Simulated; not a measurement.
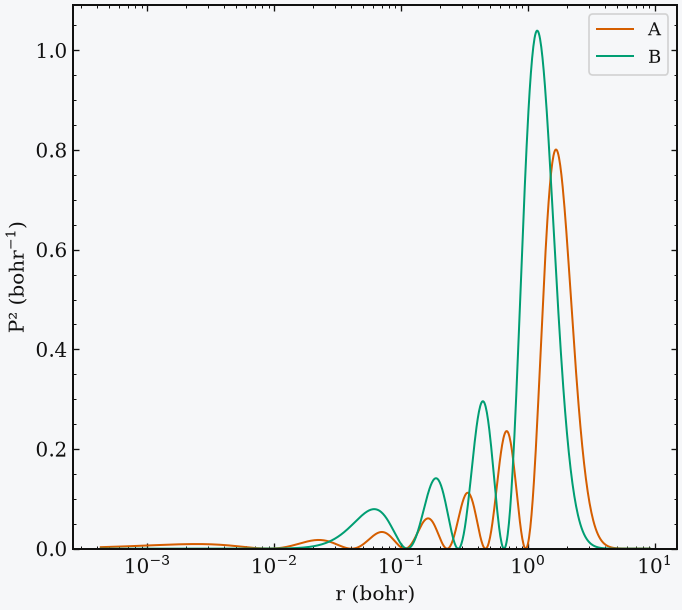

A free Ts atom in the configuration [Rn] 5f14 6d10 7s2 7p5 (high spin). Theory: scalar-relativistic Kohn-Sham, LB94 model potential, spin-polarised, spherical densities, finite nucleus (computed with the in-house radial solver).

The plot shows the radial probability densities P² of 7s up and 6d up.

**Which curve belongs to which orbital?**

A is 7s up; B is 6d up. 6d up: outer maximum at 1.18 bohr, ⟨r⟩ = 1.34 bohr, 3 nodes, eigenvalue −36.7 eV; 7s up: outer maximum at 1.65 bohr, ⟨r⟩ = 1.84 bohr, 6 nodes, eigenvalue −29.9 eV.

The run behind this took 14 s on one thread (processor not recorded).
